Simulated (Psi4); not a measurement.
# Polarizability calculation, with input and output: PF₃

System: PF₃, SMILES FP(F)F.
Method: N12-SX/aug-cc-pVDZ, RKS, DKH3 (Psi4 1.11).

The geometry comes from this level: PBE0-D4/def2-TZVP.

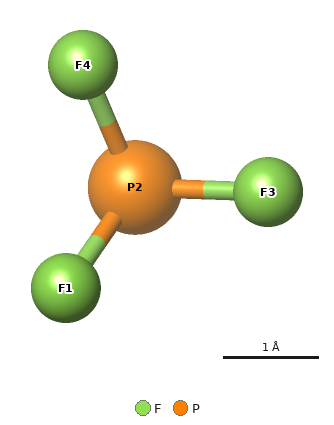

Figure 1. The structure (ball-and-stick view, seen on its broad side; atoms are numbered from 1 in the order of the input).

The input (input.in):
```
memory 1600 mb

molecule system {
  0 1
  F
  P 1 r2
  F 2 r3 1 a3
  F 2 r4 1 a4 3 d4

  r2 = 1.571562
  r3 = 1.571637
  a3 = 97.55244
  r4 = 1.571572
  a4 = 97.55123
  d4 = -98.70229
}

set globals {
  basis aug-cc-pVDZ
  reference rks
  scf_type df
  level_shift 1.0
  maxiter 60
  relativistic dkh
  dkh_order 3
}

properties("n12-sx", properties=['dipole_polarizabilities'])
```

Machine: 1 thread of Intel Xeon @ 2.50GHz (Skylake/Cascade Lake), 16 GiB of memory available, shared host.

Command:
```bash
psi4 input.in input.out -n 1
```

The program's output:
```
Psi4 1.11 release

   => Loading Basis Set <=

    Name: AUG-CC-PVDZ
    Role: ORBITAL
    Keyword: BASIS

         ---------------------------------------------------------
                                   SCF
                              RKS Reference
                        1 Threads,   1525 MiB Core
         ---------------------------------------------------------

  ==> Geometry <==

    Molecular point group: c1
    Full point group: C1

    Geometry (in Angstrom), charge = 0, multiplicity = 1:

       Center              X                  Y                   Z               Mass
    ------------   -----------------  -----------------  -----------------  -----------------
         F            0.332590979255     0.285570209441    -1.321370220355    18.998403162730
         P            0.332590979255     0.285570209441     0.250191779645    30.973761998420
         F            0.332590979255    -1.272432811214     0.456757622419    18.998403162730
         F           -1.207416679292     0.521287488681     0.456716177890    18.998403162730

  Running in c1 symmetry.

  Rotational constants: A =      0.25828  B =      0.25827  C =      0.15876 [cm^-1]
  Rotational constants: A =   7743.11512  B =   7742.64873  C =   4759.56650 [MHz]
  Nuclear repulsion =  190.762116537227286

  Charge       = 0
  Multiplicity = 1
  Electrons    = 42
  Nalpha       = 21
  Nbeta        = 21

  ==> Algorithm <==

  SCF Algorithm Type is DF.
  DIIS enabled.
  MOM disabled.
  Fractional occupation disabled.
  Guess Type is SAD.
  Energy threshold   = 1.00e-06
  Density threshold  = 1.00e-06
  Integral threshold = 1.00e-12

  ==> Primary Basis <==

  Basis Set: AUG-CC-PVDZ
    Blend: AUG-CC-PVDZ
    Number of shells: 38
    Number of basis functions: 96
    Number of Cartesian functions: 104
    Spherical Harmonics?: true
    Max angular momentum: 2

  ==> DFT Potential <==

   => LibXC <=

    Version 7.1.2

   => Composite Functional: N12-SX <=

   N12-SX Hybrid nonseparable GGA Exchange-Correlation Functional

    Deriv               =              1
    GGA                 =           TRUE
    Meta                =          FALSE

    Exchange Hybrid     =           TRUE
    MP2 Hybrid          =          FALSE

   => Exchange Functionals <=

    1.0000   XC_HYB_GGA_X_N12_SX [omega = 0.1100]

   => Exact (HF) Exchange <=

    -0.2500            HF,LR [omega = 0.1100]
    0.2500               HF

   => Correlation Functionals <=

    1.0000   XC_GGA_C_N12_SX

   => LibXC Density Thresholds  <==

    XC_GGA_C_N12_SX:  1.00E-14
    XC_HYB_GGA_X_N12_SX:  1.00E-14

   => Molecular Quadrature <=

    Radial Scheme          =       TREUTLER
    Pruning Scheme         =           NONE
    Nuclear Scheme         =       TREUTLER

    Blocking Scheme        =         OCTREE
    BS radius alpha        =              1
    Pruning alpha          =              1
    Radial Points          =             75
    Spherical Points       =            302
    Total Points           =          88463
    Total Blocks           =            728
    Max Points             =            256
    Max Functions          =             96
    Weights Tolerance      =       1.00E-15

   => Loading Basis Set <=

    Name: (AUG-CC-PVDZ AUX)
    Role: JKFIT
    Keyword: DF_BASIS_SCF

   => Loading Basis Set <=

    Name: (AUG-CC-PVDZ AUX)
    Role: DECON
    Keyword: BASIS_RELATIVISTIC

  ==> Integral Setup <==

  DFHelper Memory: AOs need 0.082 GiB; user supplied 0.897 GiB.
  SCF_SUBTYPE=INCORE selected. In-core MEM_DF algorithm will be used.
  Using in-core AOs.

  ==> MemDFJK: Density-Fitted J/K Matrices <==

    J tasked:                   Yes
    K tasked:                   Yes
    wK tasked:                  Yes
    Omega:                1.100E-01
    Memory [MiB]:               918
    Algorithm:                 Core
    Schwarz Cutoff:           1E-12
    Mask sparsity (%):       0.0000
    Fitting Condition:        1E-10

   => Auxiliary Basis Set <=

  Basis Set: (AUG-CC-PVDZ AUX)
    Blend: AUG-CC-PVDZ-JKFIT
    Number of shells: 124
    Number of basis functions: 386
    Number of Cartesian functions: 453
    Spherical Harmonics?: true
    Max angular momentum: 3

  Cached 100.0% of DFT collocation blocks in 0.220 [GiB].

    Computing 3-order Douglas-Kroll-Hess integrals.
    Adding Douglas-Kroll-Hess corrections to the potential integrals.
  Minimum eigenvalue in the overlap matrix is 2.4435559847E-03.
  Reciprocal condition number of the overlap matrix is 4.1092396567E-04.
    Using symmetric orthogonalization.

  ==> Pre-Iterations <==

  SCF Guess: Superposition of Atomic Densities via on-the-fly atomic UHF (no occupation information).

   -------------------------
    Irrep   Nso     Nmo
   -------------------------
     A         96      96
   -------------------------
    Total      96      96
   -------------------------

  ==> Iterations <==

                           Total Energy        Delta E     RMS |[F,P]|

   @DF-RKS iter SAD:  -641.57265179120384   -6.41573e+02   0.00000e+00
   @DF-RKS iter   1:  -641.64949037677331   -7.68386e-02   7.23178e-03 DIIS/ADIIS
   @DF-RKS iter   2:  -641.37363375645441    2.75857e-01   1.20698e-02 DIIS/ADIIS/SHIFT
   @DF-RKS iter   3:  -641.68547433177253   -3.11841e-01   5.75771e-03 DIIS/ADIIS
   @DF-RKS iter   4:  -641.79483339406056   -1.09359e-01   6.57361e-04 DIIS/ADIIS
   @DF-RKS iter   5:  -641.79640038043021   -1.56699e-03   6.60075e-05 DIIS
   @DF-RKS iter   6:  -641.79642134625169   -2.09658e-05   1.01417e-05 DIIS
   @DF-RKS iter   7:  -641.79642167866973   -3.32418e-07   1.23030e-06 DIIS
   @DF-RKS iter   8:  -641.79642168405985   -5.39012e-09   5.13084e-07 DIIS
  Energy and wave function converged.

  ==> Post-Iterations <==

   Electrons on quadrature grid:
      Ntotal   =   42.0000052652 ; deviation = 5.265e-06

    Orbital Energies [Eh]
    ---------------------

    Doubly Occupied:

       1A    -77.787989     2A    -24.847061     3A    -24.847033
       4A    -24.847011     5A     -6.680041     6A     -4.892223
       7A     -4.892222     8A     -4.884753     9A     -1.283488
      10A     -1.226092    11A     -1.226064    12A     -0.682685
      13A     -0.572077    14A     -0.572067    15A     -0.539048
      16A     -0.497855    17A     -0.497837    18A     -0.459051
      19A     -0.459027    20A     -0.446000    21A     -0.326755

    Virtual:

      22A     -0.031506    23A     -0.031502    24A      0.012851
      25A      0.015607    26A      0.047973    27A      0.047976
      28A      0.133846    29A      0.139773    30A      0.139776
      31A      0.165722    32A      0.165725    33A      0.171073
      34A      0.213826    35A      0.243275    36A      0.243278
      37A      0.246978    38A      0.274178    39A      0.285689
      40A      0.285693    41A      0.309131    42A      0.355676
      43A      0.355684    44A      0.392998    45A      0.393002
      46A      0.553486    47A      0.673881    48A      0.673896
      49A      0.697536    50A      0.697544    51A      0.708375
      52A      0.829290    53A      0.867097    54A      0.867134
      55A      1.007573    56A      1.086278    57A      1.086312
      58A      1.117445    59A      1.181182    60A      1.181197
      61A      1.298975    62A      1.298981    63A      1.308474
      64A      1.312940    65A      1.316495    66A      1.316509
      67A      1.419364    68A      1.419369    69A      1.454526
      70A      1.498523    71A      1.498544    72A      1.531724
      73A      1.652519    74A      1.652533    75A      1.710899
      76A      1.844350    77A      1.844361    78A      1.968963
      79A      2.874741    80A      2.874803    81A      2.882430
      82A      4.357731    83A      4.374668    84A      4.374713
      85A      4.439771    86A      4.474889    87A      4.474913
      88A      4.495224    89A      4.514372    90A      4.514436
      91A      4.573939    92A      4.573955    93A      4.623384
      94A      4.713360    95A      4.729256    96A      4.729277

    Final Occupation by Irrep:
              A
    DOCC [    21 ]
    NA   [    21 ]
    NB   [    21 ]

  @DF-RKS Final Energy:  -641.79642168405985

   => Energetics <=

    Nuclear Repulsion Energy =            190.7621165372272856
    One-Electron Energy =               -1270.0243648139128254
    Two-Electron Energy =                 479.5263654505518502
    DFT Exchange-Correlation Energy =     -42.0605388579261614
    Empirical Dispersion Energy =           0.0000000000000000
    VV10 Nonlocal Energy =                  0.0000000000000000
    Total Energy =                       -641.7964216840599647

Computation Completed

Properties will be evaluated at   0.000000,   0.000000,   0.000000 [a0]

Properties computed using the N12-SX density matrix

 Multipole Moments:

 ------------------------------------------------------------------------------------
     Multipole            Electronic (a.u.)      Nuclear  (a.u.)        Total (a.u.)
 ------------------------------------------------------------------------------------

 L = 1.  Multiply by 2.5417464519 to convert [e a0] to [Debye]
 Dipole X            :          0.0726825            0.2055119            0.2781944
 Dipole Y            :          0.0625135            0.1764572            0.2389707
 Dipole Z            :          0.0546635            0.1545964            0.2092599
 Magnitude           :                                                    0.4222426

 ------------------------------------------------------------------------------------

         ---------------------------------------------------------
                       CPSCF Linear Response Solver
         ---------------------------------------------------------

   ==> Requested Responses <==

    Dipole polarizabilities

   ==> Coupled-Perturbed RKS Solver <==

    Maxiter             =         100
    Convergence         =   1.000E-06
    Number of equations =           3
   -----------------------------------------------------
     Iter   Residual RMS      Max RMS  Remain  Time [s]
   -----------------------------------------------------
    Guess      2.681e+00    2.697e+00       3         1
        1      1.333e+00    1.348e+00       3         2
        2      3.087e-01    3.102e-01       3         4
        3      8.343e-02    8.919e-02       3         5
        4      2.522e-02    2.529e-02       3         6
        5      5.511e-03    5.519e-03       3         7
        6      7.277e-04    7.762e-04       3         8
        7      1.202e-04    1.207e-04       3        10
        8      1.756e-05    1.858e-05       3        11
        9      6.626e-06    7.879e-06       3        12
       10      1.406e-06    1.448e-06       3        13
       11      2.492e-07    2.649e-07       0        15
   -----------------------------------------------------

    Solver has converged.

   ==> Response Properties <==

    => Dipole polarizabilities <=

              X          Y          Z
    ----- ---------- ---------- ----------
      X     24.67520   -1.20298   -1.05394
      Y     -1.20298   25.04420   -0.90501
      Z     -1.05394   -0.90501   25.28256

	total time  =         21 seconds =       0.35 minutes

    Psi4 run time: 0:00:20.55
```

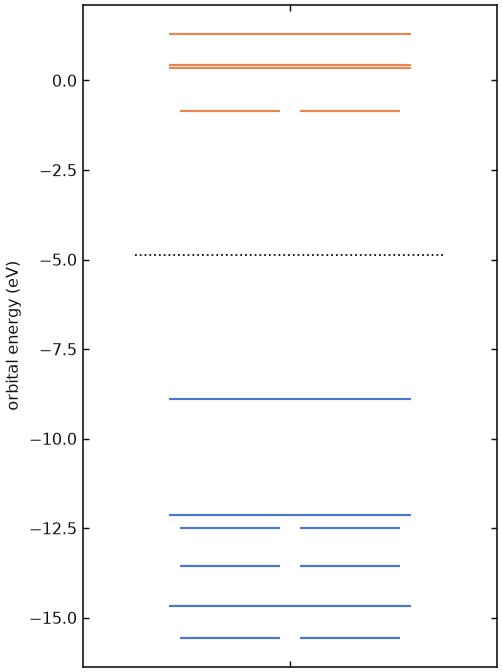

Figure 2. Orbital energies near the frontier; the dotted line parts filled from empty levels, and levels within 0.02 eV of each other stand side by side. Highest filled −8.89 eV, lowest empty −0.86 eV, 8.03 eV apart.

Summary:

```csv
quantity,value
outcome,converged
total energy,−641.796422 hartree
basis functions,96
HOMO,−8.89 eV
LUMO,−0.86 eV
dipole moment,1.07 D
wall time,22 s
peak memory,0.54 GiB
```

Notes:

Settings chosen away from the usual ones: level_shift set to 1.0.
